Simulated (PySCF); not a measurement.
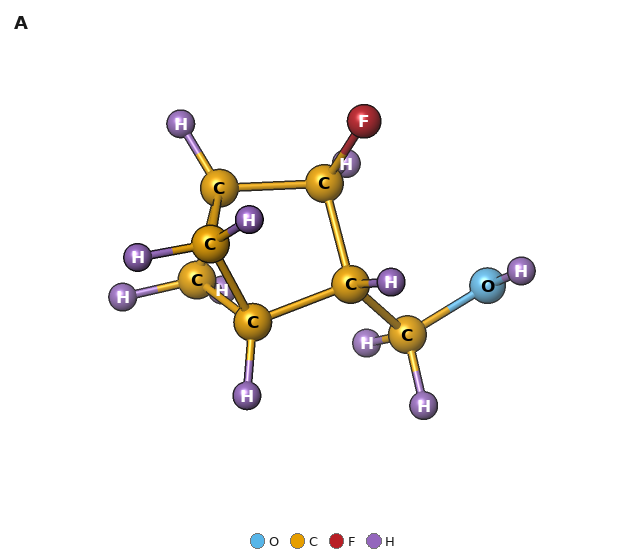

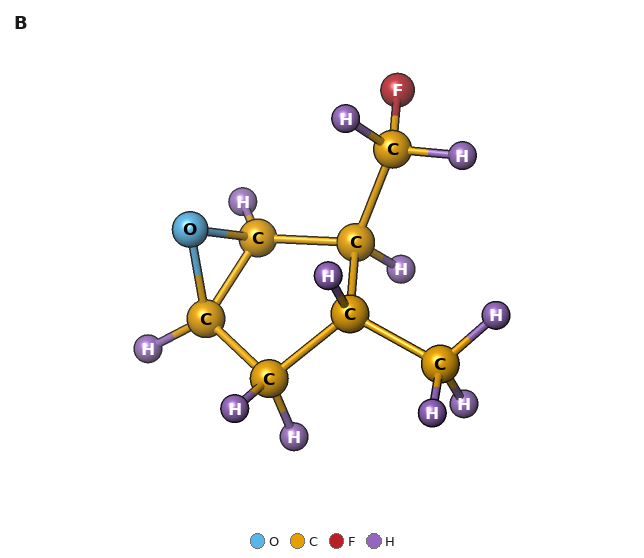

2 stationary structures of one formula. Geometries: PBE0-D3(BJ)/def2-SVP. Electronic energies: PBE0-D3(BJ)/def2-SVP (PySCF 2.14.0), without zero-point energy. No frequency run is at hand to confirm each as a minimum. Each is one conformer, not always the lowest.

Rank them by energy, lowest first.

Answer. B is lowest; A lies 0.157 eV above it. A is `OC[C@@H]1[C@H]2C[C@H](C2)[C@H]1F`, B is `C[C@@H]1C[C@H]2O[C@H]2[C@H]1CF`.

Run times: of two timed runs behind this (PBE0-D3(BJ)/def2-SVP geometry optimisation), the shorter took 2 min of wall time and the longer 4.1 min, on one thread of Arm Neoverse N1 or Arm Neoverse V2. Shared hosts.
